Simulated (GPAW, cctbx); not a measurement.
# Structure factors of PtSb by PBE, LDA and r²SCAN

PtSb in the hexagonal space group P6₃/mmc, with a = 3.671 Å and c = 7.319 Å. The same cell was run with PBE, LDA and r²SCAN in GPAW, and the bars show how far three structure factors of the conventional cell lie from those by PBE. The cell and the atoms were relaxed with PBE first. Core electrons are frozen as in free atoms, for r²SCAN as in those by PBE.

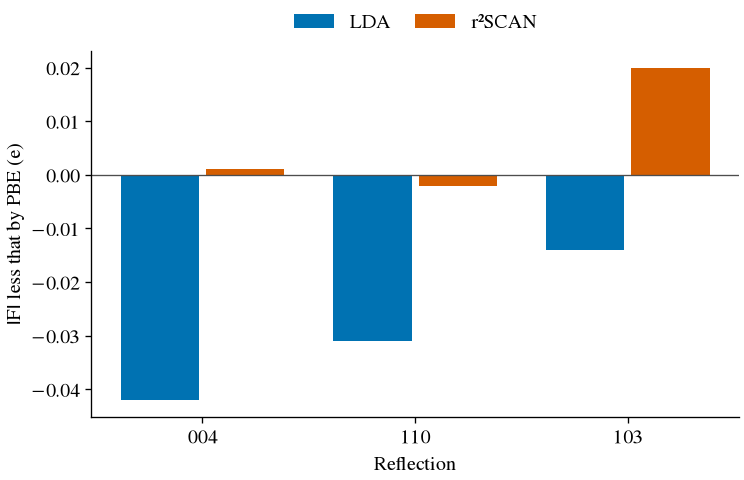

| functional | F(004) (e) | F(110) (e) | F(103) (e) |
| --- | --- | --- | --- |
| PBE | 194.399 | 194.633 | 106.501 |
| LDA | 194.357 | 194.602 | 106.487 |
| r²SCAN | 194.400 | 194.631 | 106.521 |

The largest difference is −0.042 e, by LDA on 004. For comparison, bonding itself changes |F| of 004 by −0.286 e with PBE, so the choice of functional is a small correction to it. Whether PtSb takes this structure at room conditions isn't tested here.

Unless a measurement is named, the values are calculated.

Wall times of the underlying runs (SbPt), on shared hosts:

| program | run | level | atoms | k-mesh | cutoff | hardware | runs | wall time |
| --- | --- | --- | --- | --- | --- | --- | --- | --- |
| GPAW | SCF and density | PBE | 4 | 7×7×3 | 450 eV | 4 MPI ranks of Arm Neoverse N1 | 1 | 21 s |
| cctbx | structure factors | – | – | – | – | 1 thread of Arm Neoverse N1 | 3 | 0.4 to 0.47 s each |
| GPAW | SCF and density | LDA | 4 | 7×7×3 | 450 eV | 4 MPI ranks of Arm Neoverse N1 | 1 | 20 s |
| GPAW | SCF and density | r2SCAN | 4 | 7×7×3 | 450 eV | 4 MPI ranks of Arm Neoverse N1 | 1 | 53 s |

Each time is that of one step. Some steps read the files of earlier runs, which need not all be listed here.
